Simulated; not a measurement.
# Molecular dynamics of HfH$_{3}$Cl$_{2}$O$_{2}$F (part 1 of 3)

System: HfH$_{3}$Cl$_{2}$O$_{2}$F.
Method: RKS B3LYP-D4/def2-SVP.

It belongs to a series of runs on one base structure; here: dynamics from the highest image of the converged band.

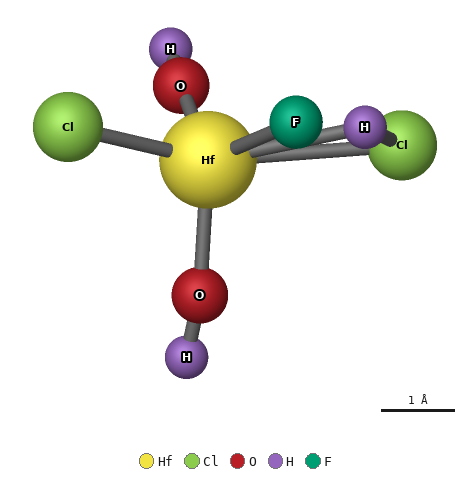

The starting structure (ball-and-stick view, seen at a tilt). Sticks mark near contacts.

### The input
```yaml
crystal:
  periodic: [false, false, false]
  atoms:
    - { symbol: Hf, position_ang: [0.126502, 0.232516, -0.009262] }
    - { symbol: Cl, position_ang: [-0.623347, 0.635595, 2.585963] }
    - { symbol: Cl, position_ang: [1.788683, 0.018514, -1.700742] }
    - { symbol: O, position_ang: [-1.127277, 1.456042, -0.760085] }
    - { symbol: H, position_ang: [-1.870079, 1.848758, -1.222128] }
    - { symbol: O, position_ang: [-0.562394, -1.543956, 0.04725] }
    - { symbol: H, position_ang: [-0.937644, -2.422912, 0.110993] }
    - { symbol: F, position_ang: [1.571765, 1.127987, 1.266463] }
    - { symbol: H, position_ang: [0.766289, 1.070559, 2.155548] }
basis:
  gaussian: { orbitals: def2-SVP }
hamiltonian:
  xc: b3lyp
  dispersion: d4
md:
  timestep: 0.5
  n_steps: 200
  ensemble: nve
  temperature: 300.0
  initial_velocities: maxwell_boltzmann
  seed: 11908
```

Launched with:
```bash
dft run input.yaml --threads 4 --pin off --max-ram 5120MiB --backend cpu --events-out ev --progress --plain --runs-dir out
```

### What the program printed
```
Engine: dft, aarch64-unknown-linux-gnu
Functional definition: B3LYP
  parameter a0 = 0.2
  parameter ax = 0.72
  parameter ac = 0.81
  exchange = (1 - a0 - ax)*slater_x + ax*b88_x + a0*exact_x
  correlation = (1 - ac)*vwn_rpa_c + ac*lyp_c
1266 factors; integrals over basis functions are off by at most 2.4e-4 eV
mean field evaluation 1: about -33195.9963 eV, gradient 8.3e1 eV
mean field evaluation 2: about -33116.5490 eV, gradient 2.2e2 eV
mean field evaluation 4: about -33207.8496 eV, gradient 1.3e1 eV
mean field evaluation 8: about -33208.1949 eV, gradient 6.0e-1 eV
mean field evaluation 16: about -33208.1958 eV, gradient 1.1e-4 eV
mean field -33208.19579909 eV, -1220.3786862929 hartree, gradient 1.6e-5 eV, S^2 0.000000; 0 other end points of the search recorded, 0 dependent functions left out
the calculation of the forces begins
reference -33208.19614134 eV, -1220.3786988706 hartree; 37, 37 occupied and 88, 88 virtual orbitals, 1266 factors
md step     0: t =     0.00 fs  T =   300.0 K  F+E_penalty+E_count = -33208.55104120 eV  E_kin = 0.271446 eV  conserved = -33208.27959520 eV  (30 SCF iters)
these checks for a lower state are left out or cut short: starts, cluster_reference, orbital_swaps, neighbouring_geometries, increment
1266 factors; integrals over basis functions are off by at most 2.3e-4 eV
mean field -33208.18728203 eV, -1220.3783732968 hartree, gradient 1.2e-5 eV, S^2 0.000000; 0 other end points of the search recorded, 0 dependent functions left out
the calculation of the forces begins
reference -33208.18762431 eV, -1220.3783858755 hartree; 37, 37 occupied and 88, 88 virtual orbitals, 1266 factors
md step     1: t =     0.50 fs  T =   291.1 K  F+E_penalty+E_count = -33208.54272239 eV  E_kin = 0.263349 eV  conserved = -33208.27937364 eV  (34 SCF iters, 3 dispersion substeps)
[... from here on the SCF iterations and repeated set-up lines of each step are left out, up to the last step ...]
md step     2: t =     1.00 fs  T =   268.6 K  F+E_penalty+E_count = -33208.52166951 eV  E_kin = 0.243037 eV  conserved = -33208.27863223 eV  (34 SCF iters, 3 dispersion substeps)
md step     3: t =     1.50 fs  T =   244.9 K  F+E_penalty+E_count = -33208.49942454 eV  E_kin = 0.221625 eV  conserved = -33208.27779919 eV  (34 SCF iters, 3 dispersion substeps)
md step     4: t =     2.00 fs  T =   233.4 K  F+E_penalty+E_count = -33208.48864851 eV  E_kin = 0.211182 eV  conserved = -33208.27746691 eV  (34 SCF iters, 3 dispersion substeps)
md step     5: t =     2.50 fs  T =   239.2 K  F+E_penalty+E_count = -33208.49435546 eV  E_kin = 0.216470 eV  conserved = -33208.27788541 eV  (33 SCF iters, 3 dispersion substeps)
md step     6: t =     3.00 fs  T =   255.9 K  F+E_penalty+E_count = -33208.51026209 eV  E_kin = 0.231540 eV  conserved = -33208.27872239 eV  (33 SCF iters, 3 dispersion substeps)
md step     7: t =     3.50 fs  T =   269.9 K  F+E_penalty+E_count = -33208.52362969 eV  E_kin = 0.244247 eV  conserved = -33208.27938253 eV  (34 SCF iters, 3 dispersion substeps)
md step     8: t =     4.00 fs  T =   270.3 K  F+E_penalty+E_count = -33208.52410998 eV  E_kin = 0.244610 eV  conserved = -33208.27949971 eV  (34 SCF iters, 3 dispersion substeps)
md step     9: t =     4.50 fs  T =   254.6 K  F+E_penalty+E_count = -33208.50948737 eV  E_kin = 0.230383 eV  conserved = -33208.27910461 eV  (34 SCF iters, 3 dispersion substeps)
md step    10: t =     5.00 fs  T =   228.8 K  F+E_penalty+E_count = -33208.48552464 eV  E_kin = 0.207053 eV  conserved = -33208.27847139 eV  (34 SCF iters, 3 dispersion substeps)
md step    11: t =     5.50 fs  T =   203.4 K  F+E_penalty+E_count = -33208.46191606 eV  E_kin = 0.184015 eV  conserved = -33208.27790088 eV  (34 SCF iters, 3 dispersion substeps)
md step    12: t =     6.00 fs  T =   187.8 K  F+E_penalty+E_count = -33208.44757169 eV  E_kin = 0.169969 eV  conserved = -33208.27760292 eV  (34 SCF iters, 3 dispersion substeps)
md step    13: t =     6.50 fs  T =   187.4 K  F+E_penalty+E_count = -33208.44719297 eV  E_kin = 0.169523 eV  conserved = -33208.27766950 eV  (34 SCF iters, 3 dispersion substeps)
md step    14: t =     7.00 fs  T =   200.8 K  F+E_penalty+E_count = -33208.45972939 eV  E_kin = 0.181650 eV  conserved = -33208.27807896 eV  (34 SCF iters, 3 dispersion substeps)
md step    15: t =     7.50 fs  T =   221.1 K  F+E_penalty+E_count = -33208.47874076 eV  E_kin = 0.200045 eV  conserved = -33208.27869545 eV  (34 SCF iters, 3 dispersion substeps)
md step    16: t =     8.00 fs  T =   238.0 K  F+E_penalty+E_count = -33208.49465675 eV  E_kin = 0.215386 eV  conserved = -33208.27927083 eV  (34 SCF iters, 3 dispersion substeps)
md step    17: t =     8.50 fs  T =   242.3 K  F+E_penalty+E_count = -33208.49877435 eV  E_kin = 0.219276 eV  conserved = -33208.27949834 eV  (30 SCF iters, 3 dispersion substeps)
md step    18: t =     9.00 fs  T =   230.8 K  F+E_penalty+E_count = -33208.48798322 eV  E_kin = 0.208815 eV  conserved = -33208.27916866 eV  (33 SCF iters, 3 dispersion substeps)
md step    19: t =     9.50 fs  T =   209.3 K  F+E_penalty+E_count = -33208.46773344 eV  E_kin = 0.189345 eV  conserved = -33208.27838798 eV  (34 SCF iters, 3 dispersion substeps)
md step    20: t =    10.00 fs  T =   190.6 K  F+E_penalty+E_count = -33208.45012284 eV  E_kin = 0.172485 eV  conserved = -33208.27763781 eV  (34 SCF iters, 3 dispersion substeps)
md step    21: t =    10.50 fs  T =   186.8 K  F+E_penalty+E_count = -33208.44653477 eV  E_kin = 0.169065 eV  conserved = -33208.27746936 eV  (34 SCF iters, 3 dispersion substeps)
md step    22: t =    11.00 fs  T =   200.6 K  F+E_penalty+E_count = -33208.45950053 eV  E_kin = 0.181483 eV  conserved = -33208.27801706 eV  (33 SCF iters, 3 dispersion substeps)
md step    23: t =    11.50 fs  T =   223.1 K  F+E_penalty+E_count = -33208.48073533 eV  E_kin = 0.201867 eV  conserved = -33208.27886828 eV  (34 SCF iters, 3 dispersion substeps)
md step    24: t =    12.00 fs  T =   240.6 K  F+E_penalty+E_count = -33208.49717588 eV  E_kin = 0.217726 eV  conserved = -33208.27945003 eV  (34 SCF iters, 3 dispersion substeps)
md step    25: t =    12.50 fs  T =   243.2 K  F+E_penalty+E_count = -33208.49956281 eV  E_kin = 0.220089 eV  conserved = -33208.27947345 eV  (34 SCF iters, 3 dispersion substeps)
md step    26: t =    13.00 fs  T =   229.9 K  F+E_penalty+E_count = -33208.48706253 eV  E_kin = 0.208035 eV  conserved = -33208.27902764 eV  (34 SCF iters, 3 dispersion substeps)
md step    27: t =    13.50 fs  T =   207.6 K  F+E_penalty+E_count = -33208.46621670 eV  E_kin = 0.187819 eV  conserved = -33208.27839784 eV  (34 SCF iters, 3 dispersion substeps)
md step    28: t =    14.00 fs  T =   186.6 K  F+E_penalty+E_count = -33208.44666739 eV  E_kin = 0.168798 eV  conserved = -33208.27786905 eV  (34 SCF iters, 3 dispersion substeps)
md step    29: t =    14.50 fs  T =   175.8 K  F+E_penalty+E_count = -33208.43666522 eV  E_kin = 0.159037 eV  conserved = -33208.27762789 eV  (34 SCF iters, 3 dispersion substeps)
md step    30: t =    15.00 fs  T =   179.3 K  F+E_penalty+E_count = -33208.44000671 eV  E_kin = 0.162260 eV  conserved = -33208.27774667 eV  (34 SCF iters, 3 dispersion substeps)
md step    31: t =    15.50 fs  T =   195.2 K  F+E_penalty+E_count = -33208.45482016 eV  E_kin = 0.176632 eV  conserved = -33208.27818768 eV  (34 SCF iters, 3 dispersion substeps)
md step    32: t =    16.00 fs  T =   216.0 K  F+E_penalty+E_count = -33208.47420332 eV  E_kin = 0.195403 eV  conserved = -33208.27880055 eV  (34 SCF iters, 3 dispersion substeps)
md step    33: t =    16.50 fs  T =   231.4 K  F+E_penalty+E_count = -33208.48871360 eV  E_kin = 0.209385 eV  conserved = -33208.27932902 eV  (34 SCF iters, 3 dispersion substeps)
md step    34: t =    17.00 fs  T =   233.2 K  F+E_penalty+E_count = -33208.49047644 eV  E_kin = 0.211001 eV  conserved = -33208.27947551 eV  (34 SCF iters, 3 dispersion substeps)
md step    35: t =    17.50 fs  T =   219.6 K  F+E_penalty+E_count = -33208.47772420 eV  E_kin = 0.198653 eV  conserved = -33208.27907084 eV  (30 SCF iters, 3 dispersion substeps)
md step    36: t =    18.00 fs  T =   197.7 K  F+E_penalty+E_count = -33208.45712169 eV  E_kin = 0.178842 eV  conserved = -33208.27827959 eV  (34 SCF iters, 3 dispersion substeps)
md step    37: t =    18.50 fs  T =   180.5 K  F+E_penalty+E_count = -33208.44097438 eV  E_kin = 0.163362 eV  conserved = -33208.27761252 eV  (34 SCF iters, 3 dispersion substeps)
md step    38: t =    19.00 fs  T =   178.9 K  F+E_penalty+E_count = -33208.43946645 eV  E_kin = 0.161891 eV  conserved = -33208.27757500 eV  (34 SCF iters, 3 dispersion substeps)
md step    39: t =    19.50 fs  T =   193.4 K  F+E_penalty+E_count = -33208.45321398 eV  E_kin = 0.175005 eV  conserved = -33208.27820884 eV  (34 SCF iters, 3 dispersion substeps)
md step    40: t =    20.00 fs  T =   214.0 K  F+E_penalty+E_count = -33208.47265594 eV  E_kin = 0.193610 eV  conserved = -33208.27904592 eV  (33 SCF iters, 3 dispersion substeps)
md step    41: t =    20.50 fs  T =   227.0 K  F+E_penalty+E_count = -33208.48492998 eV  E_kin = 0.205396 eV  conserved = -33208.27953420 eV  (34 SCF iters, 3 dispersion substeps)
md step    42: t =    21.00 fs  T =   224.1 K  F+E_penalty+E_count = -33208.48219875 eV  E_kin = 0.202757 eV  conserved = -33208.27944225 eV  (34 SCF iters, 3 dispersion substeps)
md step    43: t =    21.50 fs  T =   206.1 K  F+E_penalty+E_count = -33208.46542066 eV  E_kin = 0.186514 eV  conserved = -33208.27890650 eV  (34 SCF iters, 3 dispersion substeps)
md step    44: t =    22.00 fs  T =   181.6 K  F+E_penalty+E_count = -33208.44255349 eV  E_kin = 0.164317 eV  conserved = -33208.27823610 eV  (34 SCF iters, 3 dispersion substeps)
md step    45: t =    22.50 fs  T =   161.5 K  F+E_penalty+E_count = -33208.42388835 eV  E_kin = 0.146167 eV  conserved = -33208.27772116 eV  (33 SCF iters, 3 dispersion substeps)
md step    46: t =    23.00 fs  T =   154.6 K  F+E_penalty+E_count = -33208.41745330 eV  E_kin = 0.139910 eV  conserved = -33208.27754346 eV  (34 SCF iters, 3 dispersion substeps)
md step    47: t =    23.50 fs  T =   163.9 K  F+E_penalty+E_count = -33208.42604177 eV  E_kin = 0.148284 eV  conserved = -33208.27775750 eV  (34 SCF iters, 3 dispersion substeps)
md step    48: t =    24.00 fs  T =   185.7 K  F+E_penalty+E_count = -33208.44629381 eV  E_kin = 0.167999 eV  conserved = -33208.27829521 eV  (34 SCF iters, 3 dispersion substeps)
md step    49: t =    24.50 fs  T =   210.9 K  F+E_penalty+E_count = -33208.46981647 eV  E_kin = 0.190846 eV  conserved = -33208.27897019 eV  (34 SCF iters, 3 dispersion substeps)
md step    50: t =    25.00 fs  T =   228.5 K  F+E_penalty+E_count = -33208.48623030 eV  E_kin = 0.206733 eV  conserved = -33208.27949746 eV  (34 SCF iters, 3 dispersion substeps)
md step    51: t =    25.50 fs  T =   230.0 K  F+E_penalty+E_count = -33208.48769298 eV  E_kin = 0.208115 eV  conserved = -33208.27957789 eV  (34 SCF iters, 3 dispersion substeps)
md step    52: t =    26.00 fs  T =   214.8 K  F+E_penalty+E_count = -33208.47343852 eV  E_kin = 0.194361 eV  conserved = -33208.27907735 eV  (33 SCF iters, 3 dispersion substeps)
md step    53: t =    26.50 fs  T =   191.6 K  F+E_penalty+E_count = -33208.45154846 eV  E_kin = 0.173330 eV  conserved = -33208.27821825 eV  (31 SCF iters, 3 dispersion substeps)
md step    54: t =    27.00 fs  T =   174.3 K  F+E_penalty+E_count = -33208.43529739 eV  E_kin = 0.157751 eV  conserved = -33208.27754647 eV  (34 SCF iters, 3 dispersion substeps)
md step    55: t =    27.50 fs  T =   173.9 K  F+E_penalty+E_count = -33208.43490047 eV  E_kin = 0.157360 eV  conserved = -33208.27754072 eV  (34 SCF iters, 3 dispersion substeps)
md step    56: t =    28.00 fs  T =   190.4 K  F+E_penalty+E_count = -33208.45045897 eV  E_kin = 0.172276 eV  conserved = -33208.27818341 eV  (34 SCF iters, 3 dispersion substeps)
md step    57: t =    28.50 fs  T =   213.6 K  F+E_penalty+E_count = -33208.47221096 eV  E_kin = 0.193228 eV  conserved = -33208.27898247 eV  (34 SCF iters, 3 dispersion substeps)
md step    58: t =    29.00 fs  T =   230.3 K  F+E_penalty+E_count = -33208.48777830 eV  E_kin = 0.208360 eV  conserved = -33208.27941800 eV  (34 SCF iters, 3 dispersion substeps)
md step    59: t =    29.50 fs  T =   232.9 K  F+E_penalty+E_count = -33208.49004486 eV  E_kin = 0.210736 eV  conserved = -33208.27930892 eV  (34 SCF iters, 3 dispersion substeps)
md step    60: t =    30.00 fs  T =   222.6 K  F+E_penalty+E_count = -33208.48019724 eV  E_kin = 0.201384 eV  conserved = -33208.27881359 eV  (33 SCF iters, 3 dispersion substeps)
md step    61: t =    30.50 fs  T =   207.1 K  F+E_penalty+E_count = -33208.46557139 eV  E_kin = 0.187344 eV  conserved = -33208.27822767 eV  (34 SCF iters, 3 dispersion substeps)
md step    62: t =    31.00 fs  T =   196.0 K  F+E_penalty+E_count = -33208.45516029 eV  E_kin = 0.177351 eV  conserved = -33208.27780927 eV  (34 SCF iters, 3 dispersion substeps)
md step    63: t =    31.50 fs  T =   196.5 K  F+E_penalty+E_count = -33208.45549653 eV  E_kin = 0.177788 eV  conserved = -33208.27770852 eV  (34 SCF iters, 3 dispersion substeps)
md step    64: t =    32.00 fs  T =   210.2 K  F+E_penalty+E_count = -33208.46816958 eV  E_kin = 0.190209 eV  conserved = -33208.27796023 eV  (34 SCF iters, 3 dispersion substeps)
md step    65: t =    32.50 fs  T =   232.9 K  F+E_penalty+E_count = -33208.48923074 eV  E_kin = 0.210743 eV  conserved = -33208.27848806 eV  (34 SCF iters, 3 dispersion substeps)
md step    66: t =    33.00 fs  T =   255.7 K  F+E_penalty+E_count = -33208.51046487 eV  E_kin = 0.231362 eV  conserved = -33208.27910311 eV  (34 SCF iters, 3 dispersion substeps)
md step    67: t =    33.50 fs  T =   268.5 K  F+E_penalty+E_count = -33208.52248040 eV  E_kin = 0.242956 eV  conserved = -33208.27952402 eV  (34 SCF iters, 3 dispersion substeps)
md step    68: t =    34.00 fs  T =   264.9 K  F+E_penalty+E_count = -33208.51914997 eV  E_kin = 0.239678 eV  conserved = -33208.27947197 eV  (34 SCF iters, 3 dispersion substeps)
md step    69: t =    34.50 fs  T =   246.4 K  F+E_penalty+E_count = -33208.50177493 eV  E_kin = 0.222910 eV  conserved = -33208.27886505 eV  (34 SCF iters, 3 dispersion substeps)
md step    70: t =    35.00 fs  T =   223.3 K  F+E_penalty+E_count = -33208.48004109 eV  E_kin = 0.202051 eV  conserved = -33208.27799048 eV  (34 SCF iters, 3 dispersion substeps)
md step    71: t =    35.50 fs  T =   210.0 K  F+E_penalty+E_count = -33208.46741321 eV  E_kin = 0.189996 eV  conserved = -33208.27741673 eV  (34 SCF iters, 3 dispersion substeps)
md step    72: t =    36.00 fs  T =   215.5 K  F+E_penalty+E_count = -33208.47259011 eV  E_kin = 0.195025 eV  conserved = -33208.27756557 eV  (30 SCF iters, 3 dispersion substeps)
md step    73: t =    36.50 fs  T =   237.6 K  F+E_penalty+E_count = -33208.49331602 eV  E_kin = 0.214992 eV  conserved = -33208.27832437 eV  (34 SCF iters, 3 dispersion substeps)
md step    74: t =    37.00 fs  T =   264.0 K  F+E_penalty+E_count = -33208.51803355 eV  E_kin = 0.238882 eV  conserved = -33208.27915154 eV  (34 SCF iters, 3 dispersion substeps)
md step    75: t =    37.50 fs  T =   281.1 K  F+E_penalty+E_count = -33208.53388954 eV  E_kin = 0.254340 eV  conserved = -33208.27954920 eV  (34 SCF iters, 3 dispersion substeps)
md step    76: t =    38.00 fs  T =   281.8 K  F+E_penalty+E_count = -33208.53433807 eV  E_kin = 0.254955 eV  conserved = -33208.27938341 eV  (34 SCF iters, 3 dispersion substeps)
md step    77: t =    38.50 fs  T =   268.1 K  F+E_penalty+E_count = -33208.52147084 eV  E_kin = 0.242627 eV  conserved = -33208.27884433 eV  (34 SCF iters, 3 dispersion substeps)
md step    78: t =    39.00 fs  T =   248.8 K  F+E_penalty+E_count = -33208.50335513 eV  E_kin = 0.225121 eV  conserved = -33208.27823427 eV  (34 SCF iters, 3 dispersion substeps)
md step    79: t =    39.50 fs  T =   233.9 K  F+E_penalty+E_count = -33208.48940059 eV  E_kin = 0.211595 eV  conserved = -33208.27780606 eV  (34 SCF iters, 3 dispersion substeps)
md step    80: t =    40.00 fs  T =   230.5 K  F+E_penalty+E_count = -33208.48630561 eV  E_kin = 0.208603 eV  conserved = -33208.27770311 eV  (34 SCF iters, 3 dispersion substeps)
md step    81: t =    40.50 fs  T =   240.6 K  F+E_penalty+E_count = -33208.49568564 eV  E_kin = 0.217731 eV  conserved = -33208.27795418 eV  (34 SCF iters, 3 dispersion substeps)
md step    82: t =    41.00 fs  T =   259.9 K  F+E_penalty+E_count = -33208.51359344 eV  E_kin = 0.235119 eV  conserved = -33208.27847448 eV  (34 SCF iters, 3 dispersion substeps)
md step    83: t =    41.50 fs  T =   279.5 K  F+E_penalty+E_count = -33208.53193997 eV  E_kin = 0.252877 eV  conserved = -33208.27906307 eV  (34 SCF iters, 3 dispersion substeps)
md step    84: t =    42.00 fs  T =   289.9 K  F+E_penalty+E_count = -33208.54176917 eV  E_kin = 0.262339 eV  conserved = -33208.27943045 eV  (34 SCF iters, 3 dispersion substeps)
md step    85: t =    42.50 fs  T =   285.7 K  F+E_penalty+E_count = -33208.53779382 eV  E_kin = 0.258482 eV  conserved = -33208.27931184 eV  (34 SCF iters, 3 dispersion substeps)
md step    86: t =    43.00 fs  T =   269.3 K  F+E_penalty+E_count = -33208.52230572 eV  E_kin = 0.243633 eV  conserved = -33208.27867245 eV  (33 SCF iters, 3 dispersion substeps)
md step    87: t =    43.50 fs  T =   251.5 K  F+E_penalty+E_count = -33208.50539345 eV  E_kin = 0.227535 eV  conserved = -33208.27785835 eV  (34 SCF iters, 3 dispersion substeps)
```

Time and hardware: the B3LYP-D4/def2-SVP dynamics run behind this (9 atoms in its input) took 9.8 min on 4 threads of Arm Neoverse V1, with a peak memory of 0.34 GiB. The host was shared, so the time is rough. The program was a development build.
